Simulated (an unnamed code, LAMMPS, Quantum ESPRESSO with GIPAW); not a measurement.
# Si14H2O29: from melt to NMR spectrum, part 3 of 3

LAMMPS, the unnamed code and Quantum ESPRESSO with GIPAW; PBE.

So far. Step 1 (Making the glass): After the quench: 2 Li replaced by H on a nearby anion, under-bonded ones first and one H each. Step 3 (Electric field gradients): The largest coupling is 7.6 MHz, on O41 (Si-OH).

## Step 5: GIPAW: job nmr

Level of this step: DFT, PBE, plane-wave PAW (pslibrary 1.0.0 recipes), scalar-relativistic, GIPAW shieldings (Quantum ESPRESSO with GIPAW).

Linear response to a magnetic field of long wavelength gives the induced current, and from it the shielding tensor of every atom at once.

Contents of nmr.in:

```
&inputgipaw
  job = 'nmr'
  prefix = 'x'
  tmp_dir = './tmp/'
  restart_mode = 'from_scratch'
  verbosity = 'low'
  q_gipaw = 0.01
  spline_ps = .true.
  conv_threshold = 1.0d-12
  use_nmr_macroscopic_shape = .false.
  pawproj(1) = .true.
  pawproj(2) = .true.
  pawproj(3) = .true.
/
```

Run with:

```bash
mpirun -np 4 gipaw.x -in nmr.in > nmr.out
```

Output:

```text
[banner, memory and clock lines left out]
[a note of our patched build left out]

     Parallelizing q-star over 1 images

     IMPORTANT: XC functional enforced from input :
     Exchange-correlation= PBE
                           (   1   4   3   4   0   0   0)
     Any further DFT definition will be discarded
     Please, verify this is what you really want

     Check: negative core charge=   -0.000003
[...]
projs nearly linearly dependent: l=0  n1,n2= 1, 2  s=  0.99968852
[...]
alpha_pv=     38.8749 eV

     spline_ps is .false., expect some extrapolation errors

     q-space interpolation up to    60.00 Rydberg

     GIPAW job: nmr
     NMR macroscopic correction: no
[...]
Computing the magnetic susceptibility     isolve=0    ethr=  0.1000E-11
     Starting from scratch
     k-point #    1 of     1      pool #  1

     End of magnetic susceptibility calculation

     f-sum rule (1st term):
          -218.5850          0.0781          0.0627
             0.0758       -218.5729          0.1049
             0.0663          0.1062       -218.5749

     f-sum rule (2nd term):
            -5.0221         -0.0104         -0.0164
            -0.0095         -4.9874          0.0147
            -0.0167          0.0150         -4.9963

     f-sum rule (should be  -223.5756):
          -223.6071          0.0678          0.0462
             0.0663       -223.5604          0.1195
             0.0496          0.1212       -223.5711

[... susceptibilities left out ...]
     Contributions to the NMR chemical shifts: -------------------------------

     Macroscopic shape contribution in ppm:                    0.00
             0.0000          0.0000          0.0000
             0.0000          0.0000          0.0000
             0.0000          0.0000          0.0000

     Core contribution in ppm:

     Atom  1  Si  pos: (  0.208948  0.094509  0.512889)  core sigma:         837.79
     Atom  2  Si  pos: (  0.339335  0.387828  0.697854)  core sigma:         837.79
     Atom  3  Si  pos: (  0.204548  0.339188  0.021366)  core sigma:         837.79
     Atom  4  Si  pos: (  0.258485  0.042323  0.156742)  core sigma:         837.79
     Atom  5  Si  pos: (  0.838272  0.102551  0.536696)  core sigma:         837.79
[...]
Atom 14  Si  pos: (  0.620178  0.503915  0.832396)  core sigma:         837.79
     Atom 15  H   pos: (  0.179320  0.606938  0.860452)  core sigma:           0.00
     Atom 16  H   pos: (  0.719475  0.596051  0.617015)  core sigma:           0.00
     Atom 17  O   pos: (  0.515768  0.366989  0.755074)  core sigma:         271.07
     Atom 18  O   pos: (  0.249718  0.458171  0.158607)  core sigma:         271.07
     Atom 19  O   pos: (  0.020818  0.304467  1.032202)  core sigma:         271.07
     Atom 20  O   pos: (  0.305551  0.185134  0.044622)  core sigma:         271.07
     Atom 21  O   pos: (  0.580048  0.871589  0.906969)  core sigma:         271.07
[...]
Atom 45  O   pos: (  0.501905  0.725854  0.432217)  core sigma:         271.07

     Bare contribution in ppm:

     Atom  1  Si  pos: (  0.208948  0.094509  0.512889)  bare sigma:         -25.52
[...]
Atom  2  Si  pos: (  0.339335  0.387828  0.697854)  bare sigma:         -25.90
[...]
Atom  3  Si  pos: (  0.204548  0.339188  0.021366)  bare sigma:         -26.52
[...]
Atom  4  Si  pos: (  0.258485  0.042323  0.156742)  bare sigma:         -26.24
[...]
Atom  5  Si  pos: (  0.838272  0.102551  0.536696)  bare sigma:         -25.27
[...]
Atom 14  Si  pos: (  0.620178  0.503915  0.832396)  bare sigma:         -27.10
[...]
Atom 15  H   pos: (  0.179320  0.606938  0.860452)  bare sigma:          16.55
[...]
Atom 16  H   pos: (  0.719475  0.596051  0.617015)  bare sigma:          16.44
[...]
Atom 21  O   pos: (  0.580048  0.871589  0.906969)  Total sigma:         198.14
[...]
O      21    anisotropy:     56.65    eta:    0.2246
[...]
Atom 22  O   pos: (  0.771547  0.377958  0.196932)  Total sigma:         206.89
[...]
O      22    anisotropy:     69.24    eta:    0.1023
[...]
Atom 23  O   pos: (  0.874006  0.798598  0.914902)  Total sigma:         203.28
[...]
O      23    anisotropy:     71.86    eta:    0.2498
[...]
Atom 24  O   pos: (  0.665994  0.633645  0.708124)  Total sigma:         219.00
[...]
O      24    anisotropy:     57.22    eta:    0.2479
[...]
Atom 25  O   pos: (  0.283057  0.859555  0.586924)  Total sigma:         201.55
[...]
O      25    anisotropy:     62.53    eta:    0.4156
[...]
Atom 26  O   pos: (  0.088720  0.911975  0.106661)  Total sigma:         199.23
[...]
O      26    anisotropy:     59.64    eta:    0.2837
[...]
Atom 27  O   pos: (  0.664798  0.749012  0.179742)  Total sigma:         201.00
[...]
O      27    anisotropy:     61.83    eta:    0.3612
[...]
Atom 28  O   pos: (  0.281860  0.244291  0.596744)  Total sigma:         227.61
[...]
O      28    anisotropy:     99.60    eta:    0.0495
[...]
Atom 29  O   pos: (  0.259374  0.102525  0.333107)  Total sigma:         207.82
[...]
O      29    anisotropy:     85.33    eta:    0.2166
[...]
Atom 30  O   pos: (  0.770014  0.147209  1.007031)  Total sigma:         204.74
[...]
O      30    anisotropy:     75.60    eta:    0.1253
[...]
Atom 31  O   pos: (  0.777771  0.429783  0.897728)  Total sigma:         206.74
[...]
O      31    anisotropy:     81.83    eta:    0.0663
[...]
Atom 32  O   pos: (  0.022441  0.432501  0.367213)  Total sigma:         194.99
[...]
O      32    anisotropy:     61.46    eta:    0.4334
[...]
Atom 33  O   pos: (  0.762023  0.579947  0.421040)  Total sigma:         197.73
[...]
O      33    anisotropy:     75.68    eta:    0.4043
[...]
Atom 34  O   pos: (  0.379031  0.821361  0.125580)  Total sigma:         200.78
[...]
O      34    anisotropy:     71.47    eta:    0.2256
[...]
Atom 35  O   pos: (  0.789284  0.275904  0.481125)  Total sigma:         211.68
[...]
O      35    anisotropy:     82.85    eta:    0.2005
[...]
Atom 36  O   pos: (  1.000803  0.633673  0.139293)  Total sigma:         184.45
[...]
O      36    anisotropy:     54.79    eta:    0.4112
[...]
Atom 37  O   pos: (  0.024003  0.089777  0.532157)  Total sigma:         217.12
[...]
O      37    anisotropy:    100.88    eta:    0.0951
[...]
Atom 38  O   pos: (  0.207053  0.675654  0.364688)  Total sigma:         199.87
[...]
O      38    anisotropy:     66.91    eta:    0.2420
[...]
Atom 39  O   pos: (  0.322710  0.550298  0.609051)  Total sigma:         213.82
[...]
O      39    anisotropy:     92.16    eta:    0.0845
[...]
Atom 40  O   pos: (  0.517829  0.584680  0.967794)  Total sigma:         203.29
[...]
O      40    anisotropy:     52.00    eta:    0.3953
[...]
Atom 41  O   pos: (  0.162086  0.713900  0.887562)  Total sigma:         226.42
[...]
O      41    anisotropy:     64.40    eta:    0.3849
[...]
Atom 42  O   pos: (  0.230350  0.406607  0.849843)  Total sigma:         200.00
[...]
O      42    anisotropy:     71.93    eta:    0.3306
[...]
Atom 43  O   pos: (  0.766463  0.888034  0.426875)  Total sigma:         222.64
[...]
O      43    anisotropy:     97.13    eta:    0.0407
[...]
Atom 44  O   pos: (  0.774655  0.081497  0.709446)  Total sigma:         220.28
[...]
O      44    anisotropy:     96.87    eta:    0.0270
[...]
Atom 45  O   pos: (  0.501905  0.725854  0.432217)  Total sigma:         204.61
[...]
O      45    anisotropy:     87.90    eta:    0.2112
[...]
```

This build of gipaw.x prints that it isn't audited and that its numbers are no references by themselves.

The f-sum rule, a check on cutoff and mesh, is missed by at most 0.031 electrons on its diagonal, or 7.0e-4 an atom. Its off-diagonal terms don't vanish on a single k-point.

## Step 6: NMR parameters atom by atom

A spectrum shows classes of sites and no single atoms, so each atom is labelled by its neighbours.

Shifts follow from reference lines fitted to measured solids with this functional and these files. 29Si: δ = (307.6 − σ) / 1.246, zero at TMS, fitted to 11 measured sites in Al2Si2O5(OH)4, Al2SiO5, BaSiO3, Li2Si2O5, LiAlSi2O6, Mg3Si4O10(OH)2, Na2Si2O5, SiO2 and SrLi2SiO4 and others, with a scatter of 1.4 ppm (standard error over the points kept); 17O: δ = (263.5 − σ) / 1.182, zero at liquid water, fitted to 7 measured sites in Al2O3, Li2SO4·H2O, MgO, Na2Si2O5 and SiO2, with a scatter of 5.0 ppm (standard error over the points kept). Those crystals were relaxed in atoms and cell by the unnamed code on the PAW set used for this model (soft_1). The σ that goes into the lines is σ_iso plus the shape term of a spherical sample, 7.3 ppm here. No line is used for 1H: its fit to 5 measured sites scatters by 1.0 ppm, over our bar. The silicon line rests on four-coordinate oxides alone. Of the shifts, some of 29Si (fitted from -108.5 to -68 ppm) lie beyond the fitted range, where the error can exceed the scatter.

The shieldings hold no macroscopic shape term. Neighbours count within bond cut-offs, each next neighbour once, also across a shared edge; Qn counts bridges to any network cation, and angles are those at anions between two network cations; modifiers count anions within a fixed reach (Li 2.6, Na and Ca 3.0, Sr 3.2, Ba 3.4, K 3.45 Å to O), and bonds to H stay out of an anion's mean; (×n) marks like atoms. Qn is a tetrahedron with n bridging anions; a number in brackets is a coordination number. C_Q is for 2H and 17O.

| atom | surroundings | further | mean bond (Å) | bridge angle (°) | σ_iso (ppm) | span (ppm) | δ_iso (ppm) | C_Q (MHz) | η_Q |
| --- | --- | --- | --- | --- | --- | --- | --- | --- | --- |
| Si1 | Q4 | next 4 Si | 1.631 | 157 | 443.3 | 16.1 | -114.8 | - | - |
| Si2 | Q4 | next 4 Si | 1.628 | 152 | 438.7 | 34.9 | -111.1 | - | - |
| Si3 | Q4 | next 4 Si | 1.626 | 139 | 424.0 | 37.6 | -99.3 | - | - |
| Si4 | Q4 | next 4 Si | 1.628 | 139 | 428.6 | 8.5 | -103.0 | - | - |
| Si5 | Q4 | next 4 Si | 1.632 | 161 | 448.0 | 10.0 | -118.6 | - | - |
| Si6 | Q4 | next 4 Si | 1.632 | 131 | 415.6 | 14.0 | -92.6 | - | - |
| Si7 | Q4 | next 4 Si | 1.631 | 135 | 424.2 | 21.7 | -99.5 | - | - |
| Si8 | Q4 | next 4 Si | 1.615 | 147 | 435.2 | 16.7 | -108.3 | - | - |
| Si9 | Q3 | next 3 Si | 1.628 | 134 | 414.8 | 38.7 | -91.9 | - | - |
| Si10 | Q4 | next 4 Si | 1.632 | 156 | 442.8 | 22.4 | -114.4 | - | - |
| Si11 | Q4 | next 4 Si | 1.633 | 138 | 427.0 | 24.0 | -101.7 | - | - |
| Si12 | Q4 | next 4 Si | 1.626 | 155 | 441.7 | 31.1 | -113.5 | - | - |
| Si13 | Q4 | next 4 Si | 1.621 | 143 | 431.9 | 27.5 | -105.7 | - | - |
| Si14 | Q3 | next 3 Si | 1.634 | 132 | 411.3 | 32.2 | -89.1 | - | - |
| H15 | H of Si-OH | next anion at 1.81 Å | 0.976 | - | 17.56 | 28.5 | - | 0.266 | 0.07 |
| H16 | H of Si-OH | next anion at 1.76 Å | 0.980 | - | 17.45 | 30.9 | - | 0.254 | 0.09 |
| O17 | bridging Si-O-Si | - | 1.640 | 125 | 197.5 | - | 49.6 | -5.41 | 0.43 |
| O18 | bridging Si-O-Si | - | 1.635 | 123 | 190.9 | - | 55.2 | -5.20 | 0.41 |
| O19 | bridging Si-O-Si | - | 1.616 | 167 | 201.3 | - | 46.4 | -6.60 | 0.05 |
| O20 | bridging Si-O-Si | - | 1.631 | 125 | 201.0 | - | 46.7 | -5.27 | 0.58 |
| O21 | bridging Si-O-Si | - | 1.626 | 125 | 198.1 | - | 49.1 | -5.44 | 0.67 |
| O22 | bridging Si-O-Si | - | 1.620 | 138 | 206.9 | - | 41.7 | -5.75 | 0.39 |
| O23 | bridging Si-O-Si | - | 1.619 | 143 | 203.3 | - | 44.8 | -6.07 | 0.24 |
| O24 | Si-OH | - | 1.620 | - | 219.0 | - | 31.5 | -7.36 | 0.71 |
| O25 | bridging Si-O-Si | - | 1.633 | 128 | 201.6 | - | 46.2 | -5.98 | 0.41 |
| O26 | bridging Si-O-Si | - | 1.629 | 129 | 199.2 | - | 48.2 | -5.40 | 0.42 |
| O27 | bridging Si-O-Si | - | 1.631 | 139 | 201.0 | - | 46.7 | -6.20 | 0.19 |
| O28 | bridging Si-O-Si | - | 1.622 | 173 | 227.6 | - | 24.2 | -7.12 | 0.02 |
| O29 | bridging Si-O-Si | - | 1.631 | 154 | 207.8 | - | 40.9 | -6.60 | 0.05 |
| O30 | bridging Si-O-Si | - | 1.611 | 143 | 204.7 | - | 43.5 | -5.61 | 0.28 |
| O31 | bridging Si-O-Si | - | 1.622 | 140 | 206.7 | - | 41.8 | -5.69 | 0.32 |
| O32 | bridging Si-O-Si | - | 1.640 | 127 | 195.0 | - | 51.8 | -5.44 | 0.42 |
| O33 | bridging Si-O-Si | - | 1.654 | 146 | 197.7 | - | 49.5 | -6.44 | 0.35 |
| O34 | bridging Si-O-Si | - | 1.621 | 148 | 200.8 | - | 46.9 | -6.60 | 0.17 |
| O35 | bridging Si-O-Si | - | 1.639 | 143 | 211.7 | - | 37.7 | -6.59 | 0.19 |
| O36 | bridging Si-O-Si | - | 1.642 | 129 | 184.4 | - | 60.7 | -5.46 | 0.42 |
| O37 | bridging Si-O-Si | - | 1.625 | 174 | 217.1 | - | 33.0 | -7.07 | 0.08 |
| O38 | bridging Si-O-Si | - | 1.625 | 145 | 199.9 | - | 47.7 | -6.11 | 0.28 |
| O39 | bridging Si-O-Si | - | 1.622 | 169 | 213.8 | - | 35.8 | -6.92 | 0.09 |
| O40 | bridging Si-O-Si | - | 1.639 | 130 | 203.3 | - | 44.8 | -5.83 | 0.38 |
| O41 | Si-OH | - | 1.618 | - | 226.4 | - | 25.2 | -7.63 | 0.63 |
| O42 | bridging Si-O-Si | - | 1.637 | 142 | 200.0 | - | 47.5 | -5.82 | 0.43 |
| O43 | bridging Si-O-Si | - | 1.632 | 165 | 222.6 | - | 28.4 | -7.17 | 0.04 |
| O44 | bridging Si-O-Si | - | 1.619 | 161 | 220.3 | - | 30.4 | -6.83 | 0.05 |
| O45 | bridging Si-O-Si | - | 1.616 | 176 | 204.6 | - | 43.6 | -7.03 | 0.06 |

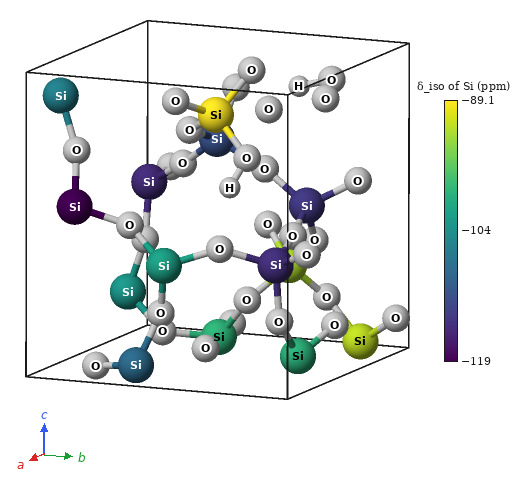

The Si atoms coloured by δ_iso. Bonds to atoms that aren't drawn are left out. Some periodic images of atoms are drawn too.

Gathered by surroundings (P_Q = |C_Q| (1 + η²/3)^½):

| nucleus | surroundings | atoms | scale | mean (ppm) | range (ppm) | mean P_Q (MHz) |
| --- | --- | --- | --- | --- | --- | --- |
| 29Si | Q3 | 2 | δ_iso | -90.5 | -91.9 to -89.1 | - |
| 29Si | Q4 | 12 | δ_iso | -106.9 | -118.6 to -92.6 | - |
| 1H | H of Si-OH | 2 | σ_iso | 17.51 | 17.45 to 17.56 | - |
| 17O | bridging Si-O-Si | 27 | δ_iso | 43.8 | 24.2 to 60.7 | 6.23 |
| 17O | Si-OH | 2 | δ_iso | 28.3 | 25.2 to 31.5 | 8.04 |

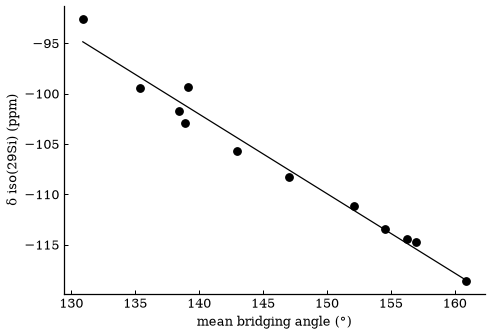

δ_iso of the Q4 sites against their mean bridging angle, with a straight-line fit.

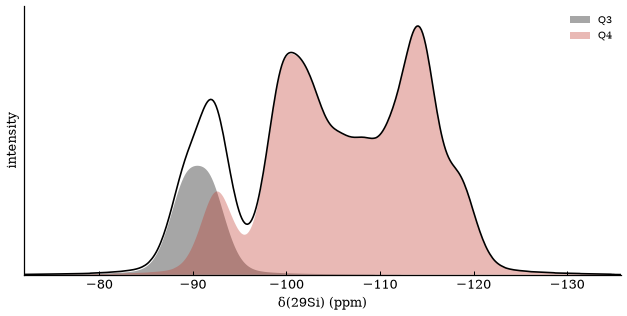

Simulated spectrum: 29Si MAS at 10 kHz, 20 T (169.3 MHz), lines broadened by 4 ppm; rigid lattice, with dipolar and J couplings left out. Well-separated maxima, weaker and overlapping ones left out (ppm: height): -91.9: 0.71, -100.6: 0.89, -114.0: 1.00.

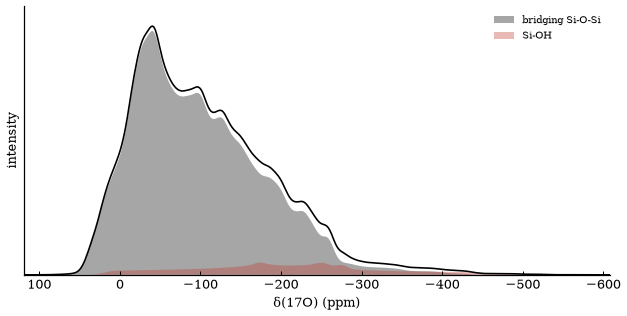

Simulated spectrum: 17O fast MAS, 7.05 T (40.7 MHz), central transition to second order, lines broadened by 12 ppm; rigid lattice, with dipolar and J couplings and satellite transitions left out. Well-separated maxima, weaker and overlapping ones left out (ppm: height): -40: 1.00.

## Step 7: Summary of results

```json
{"non-bridging anions (with OH) per network cation": "0.14", "29Si in Q3": "2 atoms, mean δ_iso -90.5 ppm", "29Si in Q4": "12 atoms, mean δ_iso -106.9 ppm", "1H, H of Si-OH": "2 atoms, mean σ_iso 17.51 ppm", "17O, bridging Si-O-Si": "27 atoms, mean δ_iso 43.8 ppm, mean P_Q 6.23 MHz", "17O, Si-OH": "2 atoms, mean δ_iso 28.3 ppm, mean P_Q 8.04 MHz"}
```

In words: The 45 atoms fall into 5 classes of surroundings; 29Si covers δ_iso -118.6 to -89.1 ppm over Q3 and Q4. The mean 29Si shift falls with the number of bridging anions, by 16 ppm per bridge from Q3 to Q4, the order on which Qn assignments rest, though with so few atoms angles weigh in as well. Over the 12 sites of class Q4, δ_iso falls with the mean bridging angle, by 0.79 ppm for each degree (correlation -0.99). The cell shrank by 1.1 % in volume. The shares of structural units belong to this one small cell, cooled at 100 K/ps, and are not those of a real glass. The protons were placed by hand on the quenched network, which was not melted with them. In tests on four oxide crystals this set-up gave field gradients 4 to 9 % above those of a second PAW code at oxygen, and 6 % below at Al in corundum. Shieldings of H without the shape term lie 7.3 ppm below those of a spherical sample. Hydrogen's values are less sure: it is a fixed classical nucleus here, and the bulk susceptibility matters on its narrow scale. The response used a single k-point, (¼, ¼, ¼). In tests on three oxide cells of about 25 atoms that left errors of 1 to 3.5 ppm on Si and Al, under 1 ppm on B, Li and H and 5 to 12 ppm on O (r.m.s., against a shifted 2×2×2 mesh); other nuclei were not tested. Spans missed by up to 10 ppm on Si and Al and by tens of ppm on O, so none are given for anions.

[Banner, clock, file and message-heading lines were taken out of the pw.x and gipaw.x logs.]

[Logs are printed without paths, hosts, clocks, repeated set-up lines and the standing remarks that a program may print on its own settings, such as how far it seeks lower states.]

[Hosts, paths, dates, database ids (printed as entryN), source tags and the programs' standing remarks are cut or masked in the printed files.]

[Where a shifted k mesh is named, it is that of the shielding runs; field gradients and relaxations by the unnamed code can have run on the unshifted mesh.]

[This study's Quantum ESPRESSO runs used a patched development version (8.0dev).]
